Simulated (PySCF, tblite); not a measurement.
# C₂H₅NO: protonation, NMR shifts, part 3 of 4

tblite 0.8.0 and PySCF 2.14.0. Atoms count from 0. The steps go on from the part before.

## (18) Optimising the geometry at PBE0-D3(BJ)/def2-SVP

This step treats C2H6NO+, `C[NH2+]C=O`.

What the job is given:

```
{"job": {"xc": "PBE0", "basis": "def2-SVP", "d3": "d3bj", "grid": 1, "kind": "geom"}, "charge": 1, "multiplicity": 1}
C     -1.106942     0.101158     0.065927
N      0.154760    -0.333906    -0.577027
C      1.399651     0.243070     0.112113
O      1.283287     0.948858     1.030364
H     -1.177172     1.187129     0.039287
H     -1.118711    -0.218776     1.106308
H     -1.961012    -0.327581    -0.452785
H      0.222179    -1.362335    -0.565490
H      2.309543    -0.109526    -0.385161
H      0.165085    -0.043153    -1.565871
```

Standard output:

```text
step   0  E = -209.12680438  max force = 0.009140
step   1  E = -209.12764011  max force = 0.002839
step   2  E = -209.12765894  max force = 0.000275
step   3  E = -209.12765974  max force = 0.000169
optimisation converged
```

Wall time 13 s (1 thread of AMD EPYC 7R43, shared host).

Step by step:

```
step  energy from step 0 (eV)  largest force component (eV/Å)
   0                   0.0000                          0.4700
   1                  -0.0227                          0.1460
   2                  -0.0233                          0.0141
   3                  -0.0233                          0.0087
```

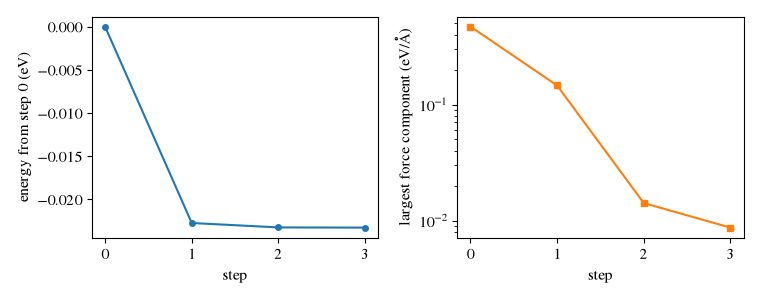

Energy and force, step by step.

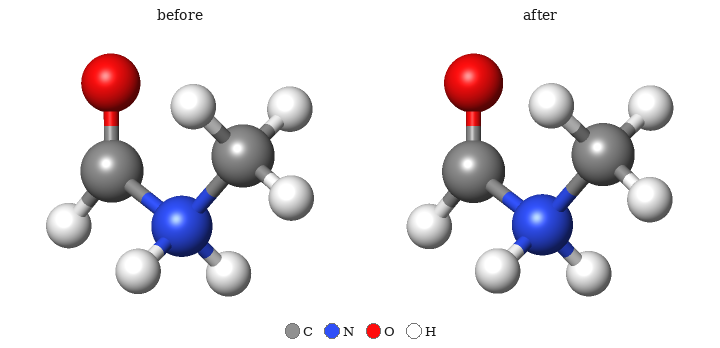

Before and after, at one scale.

Close pairs (by a distance rule), those that changed most:

```
 bond  before (Å)  after (Å)  change (Å)
C2–H8       1.095      1.109      +0.014
C0–N1       1.481      1.491      +0.009
C0–H6       1.087      1.096      +0.009
C0–H5       1.089      1.096      +0.007
C0–H4       1.089      1.096      +0.007
C2–O3       1.164      1.170      +0.006
N1–H7       1.031      1.032      +0.001
N1–H9       1.031      1.032      +0.001
```

The end geometry stands in the next job.

```
                         at the end point                 value
  point group (found at 0.08 Å tolerance)                    Cs
rotational constants (GHz, main isotopes)  16.616, 6.121, 4.721
```

## (19) Harmonic vibrations (C₂H₆NO+, C[NH2+]C=O): PBE0-D3(BJ)/def2-SVP

What the job is given:

```
{"job": {"xc": "PBE0", "basis": "def2-SVP", "d3": "d3bj", "grid": 2, "kind": "hessian"}, "charge": 1, "multiplicity": 1}
C     -1.128624     0.126181     0.062440
N      0.146462    -0.322895    -0.565343
C      1.408591     0.214175     0.124848
O      1.298478     0.902217     1.064302
H     -1.173046     1.220684     0.024878
H     -1.142015    -0.205063     1.107115
H     -1.963804    -0.314521    -0.494442
H      0.207978    -1.353182    -0.577329
H      2.332480    -0.135443    -0.379741
H      0.186273    -0.044875    -1.558525
```

Standard output:

```text
coarse grid: 8040 points
cycle   1  E = -208.9410695473  dE =  7.810e-01  |g| = 8.268e-01  |ddm| = 2.995e+00
cycle   2  E = -208.2623707487  dE =  6.787e-01  |g| = 2.036e+00  |ddm| = 2.267e+00
cycle   3  E = -209.0962403924  dE = -8.339e-01  |g| = 5.575e-02  |ddm| = 1.626e+00
cycle   4  E = -209.0968146149  dE = -5.742e-04  |g| = 2.952e-02  |ddm| = 6.551e-02
cycle   5  E = -209.0969886954  dE = -1.741e-04  |g| = 9.211e-03  |ddm| = 2.632e-02
cycle   6  E = -209.0970053757  dE = -1.668e-05  |g| = 2.716e-03  |ddm| = 6.997e-03
cycle   7  E = -209.0970066639  dE = -1.288e-06  |g| = 9.822e-04  |ddm| = 2.330e-03
final grid: 76848 points
cycle   8  E = -209.1276734992  dE = -1.024e-05  |g| = 1.099e-02  |ddm| = 1.744e-02
cycle   9  E = -209.1276104517  dE =  6.305e-05  |g| = 2.117e-02  |ddm| = 2.192e-02
cycle  10  E = -209.1276975170  dE = -8.707e-05  |g| = 2.126e-03  |ddm| = 1.504e-02
cycle  11  E = -209.1276985317  dE = -1.015e-06  |g| = 1.492e-04  |ddm| = 1.650e-03
cycle  12  E = -209.1276985354  dE = -3.697e-09  |g| = 8.432e-05  |ddm| = 1.714e-04
cycle  13  E = -209.1276985369  dE = -1.457e-09  |g| = 1.596e-05  |ddm| = 6.322e-05
cycle  14  E = -209.1276985369  dE = -5.150e-11  |g| = 4.843e-06  |ddm| = 1.667e-05
converged SCF energy = -209.1276985369

mode    cm-1
  1     103.6
  2     221.2
  3     279.1
  4     652.4
  5     734.0
  6     768.1
  7     966.3
  8     995.7
  9    1134.6
 10    1149.1
 11    1327.1
 12    1343.4
 13    1381.5
 14    1438.6
 15    1469.3
 16    1472.6
 17    1589.5
 18    1987.0
 19    3101.5
 20    3107.6
 21    3235.8
 22    3238.3
 23    3407.8
 24    3460.6
ZPE 230.669  H(298)-E 246.347  G(298)-E 158.825 kJ/mol  S 293.55 J/(mol K)
```

It took 2 min on 1 thread of AMD EPYC 7R43, shared host; peak memory 1.3 GiB.

Zero-point energy 230.67 kJ/mol (xTB gave 217.83).

## (20) Single point (C2H6NO+, C[NH2+]C=O): wB97X-D3(BJ)/def2-TZVP

Geometry: PBE0-D3(BJ)/def2-SVP.

Settings changed since step 19:

```diff
@@ -1,2 +1,2 @@
-{"job": {"xc": "PBE0", "basis": "def2-SVP", "d3": "d3bj", "grid": 2, "kind": "hessian"}, "charge": 1, "multiplicity": 1}
+{"job": {"kind": "sp", "xc": "wB97X", "basis": "def2-TZVP", "d3": "d3bj", "grid": 2}, "charge": 1, "multiplicity": 1}
 C     -1.128624     0.126181     0.062440
```

Standard output:

```text
coarse grid: 8040 points
cycle   1  E = -209.4825530353  dE =  9.364e-01  |g| = 9.189e-01  |ddm| = 2.124e+00
cycle   2  E = -209.2850470329  dE =  1.975e-01  |g| = 1.494e+00  |ddm| = 1.145e+00
cycle   3  E = -209.6776211281  dE = -3.926e-01  |g| = 6.376e-02  |ddm| = 6.599e-01
cycle   4  E = -209.6785996535  dE = -9.785e-04  |g| = 3.461e-02  |ddm| = 7.357e-02
cycle   5  E = -209.6788510275  dE = -2.514e-04  |g| = 9.678e-03  |ddm| = 2.632e-02
cycle   6  E = -209.6788849085  dE = -3.388e-05  |g| = 4.060e-03  |ddm| = 1.098e-02
cycle   7  E = -209.6788912554  dE = -6.347e-06  |g| = 1.153e-03  |ddm| = 5.049e-03
final grid: 76848 points
cycle   8  E = -209.6707446015  dE = -3.757e-05  |g| = 5.103e-03  |ddm| = 2.186e-02
cycle   9  E = -209.6707418889  dE =  2.713e-06  |g| = 6.679e-03  |ddm| = 4.576e-03
cycle  10  E = -209.6707491306  dE = -7.242e-06  |g| = 4.066e-04  |ddm| = 2.834e-03
cycle  11  E = -209.6707491684  dE = -3.782e-08  |g| = 1.876e-04  |ddm| = 3.652e-04
cycle  12  E = -209.6707491773  dE = -8.898e-09  |g| = 2.920e-05  |ddm| = 1.371e-04
converged SCF energy = -209.6707491773
```

It took 8.6 s on 1 thread of AMD EPYC 7R43, shared host; peak memory 0.6 GiB.

## (21) Single point (C2H6NO+, C[NH2+]C=O): wB97X-D3(BJ)/def2-TZVP in water

Geometry: PBE0-D3(BJ)/def2-SVP.

Settings changed since step 20:

```diff
@@ -1,2 +1,2 @@
-{"job": {"kind": "sp", "xc": "wB97X", "basis": "def2-TZVP", "d3": "d3bj", "grid": 2}, "charge": 1, "multiplicity": 1}
+{"job": {"kind": "sp", "xc": "wB97X", "basis": "def2-TZVP", "d3": "d3bj", "grid": 2, "solvent": "water"}, "charge": 1, "multiplicity": 1}
 C     -1.128624     0.126181     0.062440
```

Standard output:

```text
final grid: 76848 points
cycle   1  E = -209.7871485418  dE = -3.157e-03  |g| = 6.911e-02  |ddm| = 1.770e-01
cycle   2  E = -209.7869069005  dE =  2.416e-04  |g| = 8.457e-02  |ddm| = 7.668e-02
cycle   3  E = -209.7880919189  dE = -1.185e-03  |g| = 5.815e-03  |ddm| = 3.546e-02
cycle   4  E = -209.7881077821  dE = -1.586e-05  |g| = 1.766e-03  |ddm| = 1.420e-02
cycle   5  E = -209.7881086133  dE = -8.312e-07  |g| = 7.276e-04  |ddm| = 2.140e-03
cycle   6  E = -209.7881087343  dE = -1.210e-07  |g| = 1.115e-04  |ddm| = 7.146e-04
cycle   7  E = -209.7881087408  dE = -6.472e-09  |g| = 3.755e-05  |ddm| = 2.774e-04
converged SCF energy = -209.7881087408
```

Wall time 9.1 s (1 thread of AMD EPYC 7R43, shared host); peak memory 0.64 GiB.

## (22) Single point (C₂H₆NO+, C[NH2+]C=O): wB97X-D3(BJ)/def2-TZVP in cyclohexane

Geometry: PBE0-D3(BJ)/def2-SVP.

Settings changed since step 21:

```diff
@@ -1,2 +1,2 @@
-{"job": {"kind": "sp", "xc": "wB97X", "basis": "def2-TZVP", "d3": "d3bj", "grid": 2, "solvent": "water"}, "charge": 1, "multiplicity": 1}
+{"job": {"kind": "sp", "xc": "wB97X", "basis": "def2-TZVP", "d3": "d3bj", "grid": 2, "solvent": "cyclohexane"}, "charge": 1, "multiplicity": 1}
 C     -1.128624     0.126181     0.062440
```

Standard output:

```text
final grid: 76848 points
cycle   1  E = -209.7279118497  dE = -4.787e-04  |g| = 3.134e-02  |ddm| = 7.824e-02
cycle   2  E = -209.7278019867  dE =  1.099e-04  |g| = 4.181e-02  |ddm| = 3.286e-02
cycle   3  E = -209.7280914033  dE = -2.894e-04  |g| = 1.554e-03  |ddm| = 1.711e-02
cycle   4  E = -209.7280923929  dE = -9.895e-07  |g| = 6.605e-04  |ddm| = 3.486e-03
cycle   5  E = -209.7280925113  dE = -1.184e-07  |g| = 3.103e-04  |ddm| = 8.953e-04
cycle   6  E = -209.7280925322  dE = -2.096e-08  |g| = 4.367e-05  |ddm| = 2.997e-04
cycle   7  E = -209.7280925332  dE = -9.061e-10  |g| = 9.535e-06  |ddm| = 1.088e-04
converged SCF energy = -209.7280925332
```

Run time: 8.2 s. Hardware: 1 thread of AMD EPYC 7R43, shared host; peak memory 0.64 GiB.

## (23) Protonation: wB97X-D3(BJ)/def2-TZVP

This step combines the energies above: geometries from PBE0-D3(BJ)/def2-SVP, zero-point and thermal terms from PBE0-D3(BJ)/def2-SVP.

What the job is given:

```
{"job": {"kind": "pa", "geom": {"xc": "PBE0", "basis": "def2-SVP", "d3": "d3bj", "grid": 1}, "hess": 1, "level": {"xc": "wB97X", "basis": "def2-TZVP", "d3": "d3bj", "solvents": ["water", "cyclohexane"]}}, "charge": 0, "multiplicity": 1}
C     -1.103890     0.004222     0.115529
N      0.215183    -0.468523    -0.211755
C      1.327308     0.287440    -0.037670
O      1.347821     1.415874     0.395640
H     -0.996943     1.023069     0.510098
H     -1.583388    -0.623571     0.883890
H     -1.758545     0.036414    -0.770485
H      0.331996    -1.401563    -0.583958
H      2.252361    -0.258114    -0.346313
```

Output (the driver's rows laid out field by field):

```text
protonation site by site, wB97X-D3(BJ)/def2-TZVP // PBE0-D3(BJ)/def2-SVP

row 1
  formula                 C2H6NO
  charge                  1
  multiplicity            1
  smiles                  C/[NH+]=C\O
  kept                    yes
  pieces                  1
  point_group             C1
  atom                    3
  element                 O
  electronic              901.35
  enthalpy                870.93
  free_energy             838.79
  solution                water 1078.0, cyclohexane 963.13
  share_gas               1.0
  share_solution          water 1.0, cyclohexane 1.0

row 2
  formula                 C2H6NO
  charge                  1
  multiplicity            1
  smiles                  C[NH2+]C=O
  kept                    yes
  pieces                  1
  point_group             Cs
  atom                    1
  element                 N
  electronic              826.7
  enthalpy                798.22
  free_energy             767.24
  solution                water 1040.78, cyclohexane 904.57
  share_gas               2.917e-13
  share_solution          water 3.015e-07, cyclohexane 5.505e-11
```

Run time: 7.6 min. Hardware: 1 thread of AMD EPYC 7R43, shared host; peak memory 0.64 GiB.

Energy given off on adding a proton (kJ/mol, gas phase, 298 K for the thermal columns):

```
site      product  electronic  enthalpy  free energy
  O3  C/[NH+]=C\O       901.4     870.9        838.8
  N1   C[NH2+]C=O       826.7     798.2        767.2
```

Free energies in a continuum (kJ/mol, same sign; the bare proton is left unsolvated, so these are no solution acidities or basicities): cyclohexane: O3 963.1, N1 904.6; water: O3 1078.0, N1 1040.8.

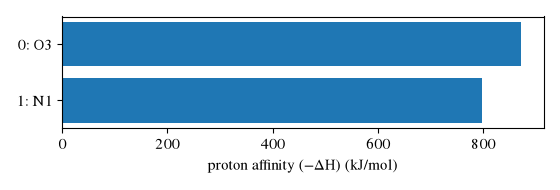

Energy given off on adding a proton, as enthalpies.

## (24) NMR shifts: GIAO PBE0/pcSseg-1

What the job is given:

```
{"job": {"kind": "nmr", "xc": "PBE0", "basis": "pcSseg-1", "pop": false}, "charge": 0, "multiplicity": 1}
C     -1.103890     0.004222     0.115529
N      0.215183    -0.468523    -0.211755
C      1.327308     0.287440    -0.037670
O      1.347821     1.415874     0.395640
H     -0.996943     1.023069     0.510098
H     -1.583388    -0.623571     0.883890
H     -1.758545     0.036414    -0.770485
H      0.331996    -1.401563    -0.583958
H      2.252361    -0.258114    -0.346313
```

Method: GIAO PBE0/pcSseg-1 NMR shielding, non-relativistic, gas phase.

Standard output:

```text
coarse grid: 7424 points
cycle   1  E = -208.7842791019  dE =  5.607e-01  |g| = 7.987e-01  |ddm| = 2.488e+00
cycle   2  E = -208.2245460908  dE =  5.597e-01  |g| = 1.832e+00  |ddm| = 2.289e+00
cycle   3  E = -208.9088373715  dE = -6.843e-01  |g| = 1.354e-01  |ddm| = 1.817e+00
cycle   4  E = -208.9111590189  dE = -2.322e-03  |g| = 9.549e-02  |ddm| = 1.493e-01
cycle   5  E = -208.9130031672  dE = -1.844e-03  |g| = 1.427e-02  |ddm| = 5.855e-02
cycle   6  E = -208.9130437138  dE = -4.055e-05  |g| = 4.981e-03  |ddm| = 1.108e-02
cycle   7  E = -208.9130489752  dE = -5.261e-06  |g| = 1.005e-03  |ddm| = 4.034e-03
final grid: 71480 points
cycle   8  E = -208.9449186145  dE =  1.976e-06  |g| = 1.224e-02  |ddm| = 1.516e-02
cycle   9  E = -208.9448312930  dE =  8.732e-05  |g| = 2.467e-02  |ddm| = 2.305e-02
cycle  10  E = -208.9449469917  dE = -1.157e-04  |g| = 1.630e-03  |ddm| = 1.652e-02
cycle  11  E = -208.9449475837  dE = -5.920e-07  |g| = 1.212e-04  |ddm| = 1.147e-03
cycle  12  E = -208.9449475869  dE = -3.271e-09  |g| = 5.514e-05  |ddm| = 1.493e-04
cycle  13  E = -208.9449475876  dE = -6.630e-10  |g| = 1.562e-05  |ddm| = 4.543e-05
converged SCF energy = -208.9449475876

GIAO shielding tensors (ppm)
atom      isotropic    diamagn.    paramagn.     s11        s22        s33       span
  0 C      161.663     245.857     -84.194    131.451    168.476    185.063     53.612
  1 N      140.236     327.011    -186.774     39.183    162.036    219.490    180.307
  2 C       24.596     245.456    -220.861    -73.727     55.802     91.712    165.438
  3 O      -83.072     399.981    -483.052   -400.407   -198.185    349.378    749.784
  4 H       26.977      29.473      -2.495     22.687     27.291     30.954      8.266
  5 H       29.018      28.871       0.147     23.861     27.233     35.959     12.098
  6 H       29.013      28.855       0.158     23.853     27.210     35.977     12.124
  7 H       27.380      33.381      -6.001     22.140     27.982     32.018      9.879
  8 H       23.385      26.916      -3.531     19.642     23.373     27.141      7.499
```

Run time: 5.9 s. Hardware: 1 thread of AMD EPYC 7R43, shared host; peak memory 0.47 GiB.

Shifts follow as δ = σ(reference) − σ, with reference shieldings (ppm) from runs at the same level and on the same kind of geometry: 1H TMS 31.27, 13C TMS 184.4, 15N NH3 265.7, 17O H2O 334.6. The references are single molecules in the gas phase, so shifts against H2O, NH3, PH3, H3PO4 or CFCl3 are not on the usual liquid scales and can be off by tens of ppm. Atoms listed in one row are averaged.

```
     atoms                              environment  σ (ppm)  δ (ppm)  δ scaled to CDCl3
        C2                    amide carbonyl carbon     24.6    159.8              154.7
        C0                methyl carbon bonded to N    161.7     22.7               21.6
        H8     hydrogen on an amide carbonyl carbon    23.39     7.88               7.69
        H7       hydrogen on an amide-type nitrogen    27.38     3.89                  –
H4, H5, H6  hydrogen on a methyl carbon bonded to N    28.34     2.93               2.99
        N1                      amide-type nitrogen    140.2    125.4                  –
        O3               amide-type carbonyl oxygen    -83.1    417.6                  –
```

The scaled column applies a straight-line fit of computed shieldings to shifts measured in CDCl3 (root-mean-square error 0.21 ppm for H, 2.0 ppm for C).

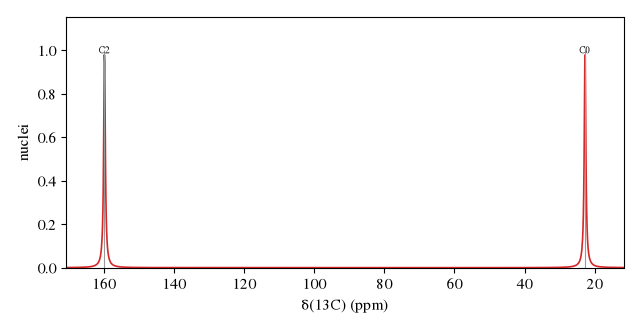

13C lines at the computed shifts, without couplings. Lines are broadened to a width of 0.55 ppm (Lorentzian).

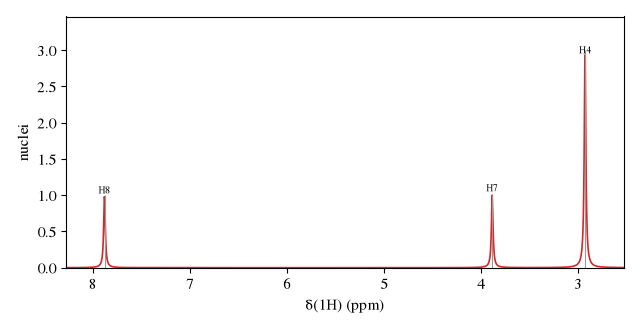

1H lines at the computed shifts, without couplings. Lines are broadened to a width of 0.02 ppm (Lorentzian).

[end of part 3 of 4]
